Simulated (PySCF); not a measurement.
# MoO (quintet): what the fields show

```xyz
2

Mo    0.0000    0.0000   -0.2386
O     0.0000    0.0000    1.4604
```

Core potentials replace the inner electrons of Mo.

Method: PBE0/cc-pVDZ(-PP), non-relativistic Hamiltonian with scalar-relativistic core potentials where named, at a bond length of 1.699 Å (PySCF).

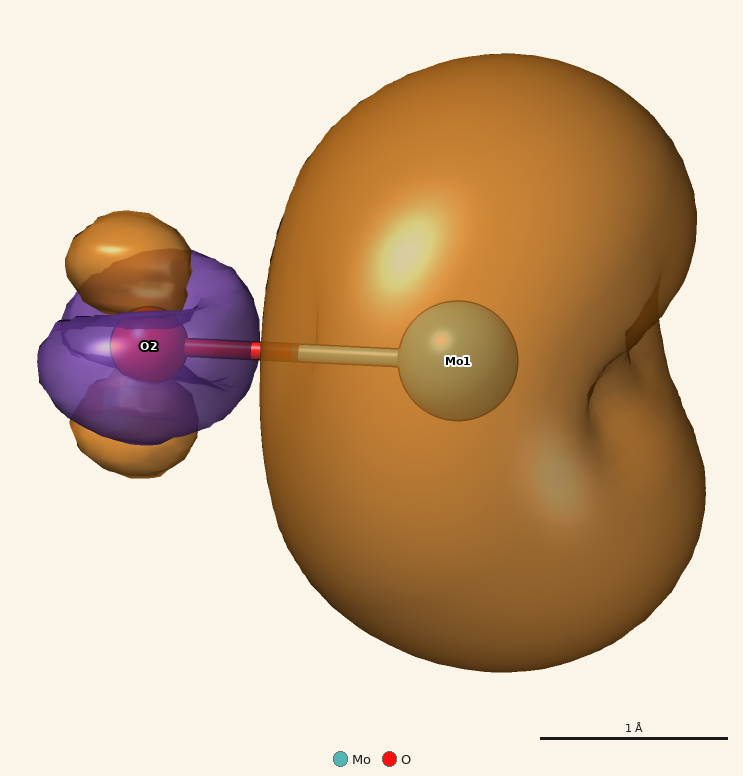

Figure 1. Isosurfaces of the spin density at +0.06 (orange) and −0.06 e/Å³ (purple), seen from one side.

**Where is the unpaired spin?**

The unpaired spin (4 electrons) lies mostly on Mo1 (about 4.0), in electrons by Hirshfeld's partition.

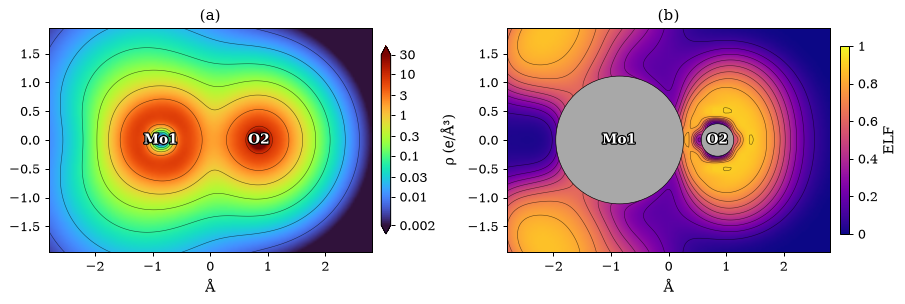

Figure 2. (a) electron density; (b) electron localisation function on a plane that holds the molecular axis. Grey discs cover the atomic cores in the ELF map.

**What do the fields say about this system?**

The plane passes through Mo and O nuclei.
Mo–O (1.70 Å): ρ at the midpoint is about 1.8 e/Å³; the ELF peaks at about 0.80 in the valence shell of O, 0.6 Å from its nucleus, and is about 0.40 at the midpoint.

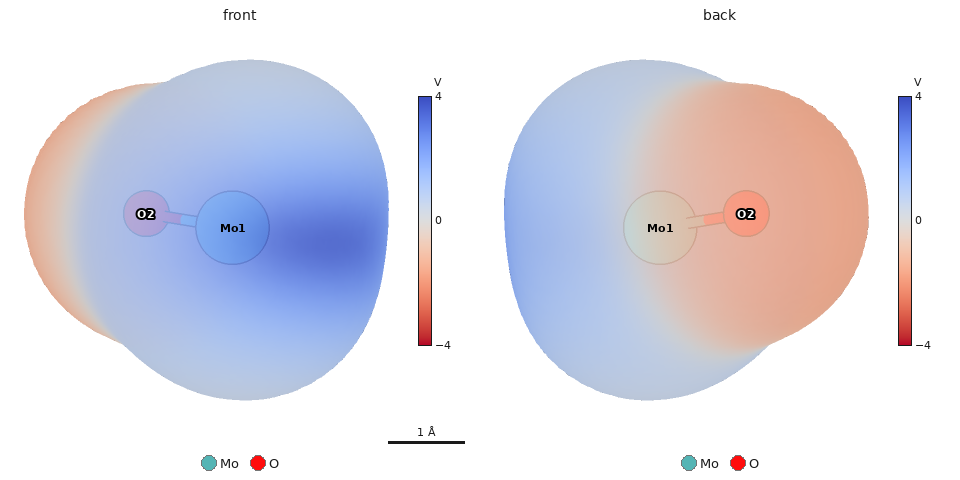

Figure 3. The electrostatic potential painted on the density surface at 0.002 e/bohr³, seen from the front and from behind; the colour scale runs from red (negative) to blue (positive).

**Describe the electrostatic potential map.**

The most negative region (about −1.6 V) lies over O2, the most positive (about +3.4 V) over Mo1. O2 is a likely acceptor of a hydrogen bond.
